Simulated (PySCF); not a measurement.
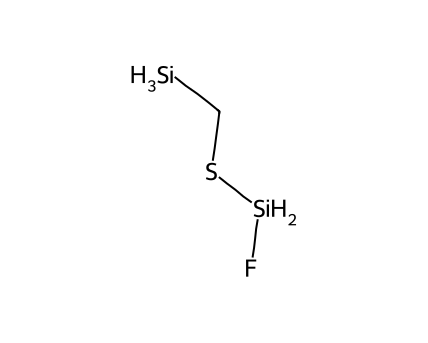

Simulated data, not a measurement (program: PySCF).

A structural formula.

> Transcribe the drawing into SMILES.

F[SiH2]SC[SiH3]

> Give the formula, hydrogens included.

CH7FSSi2.

> An optimisation with PBE0-D3(BJ)/def2-SVP gave a structure of which point group?

C1. Other conformers may differ.

The PBE0-D3(BJ)/def2-SVP geometry optimisation behind this (12 atoms in its input) needed 47 s (wall time) on one thread of Arm Neoverse V1, with a peak memory of 0.51 GiB. The host was shared with other jobs, which can slow a run.
